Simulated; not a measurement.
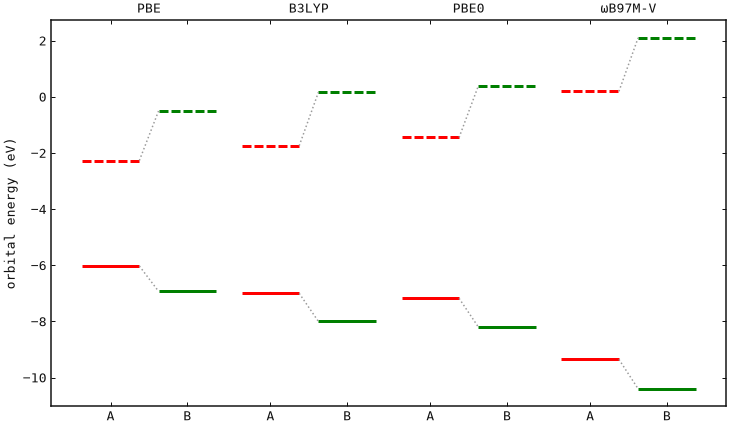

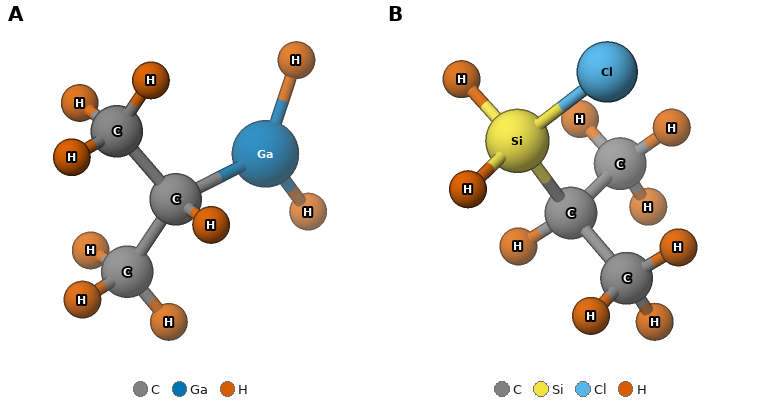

One change: A, C₃H₉Ga (SMILES C[CH](C)[GaH2]), becomes B, C₃H₉ClSi (SMILES CC(C)[SiH2]Cl). GaH₂ on C is replaced by SiH₂Cl (bound through Si). HOMO (solid) and LUMO (dashed) computed in def2-TZVPP at PBE0-D4/def2-TZVP geometries, both minima by their frequencies, gas phase. Empty levels above zero depend strongly on the basis.

Q: What does the change do to HOMO and LUMO?

A: PBE: the HOMO falls by 0.90 eV, the LUMO rises by 1.76 eV, and the separation goes from 3.76 to 6.42 eV. B3LYP: the HOMO falls by 1.00 eV, the LUMO rises by 1.90 eV, and the separation goes from 5.26 to 8.16 eV. PBE0: the HOMO falls by 1.02 eV, the LUMO rises by 1.83 eV, and the separation goes from 5.73 to 8.58 eV. ωB97M-V: the HOMO falls by 1.05 eV, the LUMO rises by 1.90 eV, and the separation goes from 9.55 to 12.50 eV.

Q: Do the functionals agree on the effect?

A: They agree on the direction for both levels; the HOMO shift lies between −1.05 and −0.90 eV and the LUMO shift between 1.76 and 1.90 eV, while the separations themselves differ by up to 6.1 eV between functionals.

Caveats: one conformer of each flexible molecule.
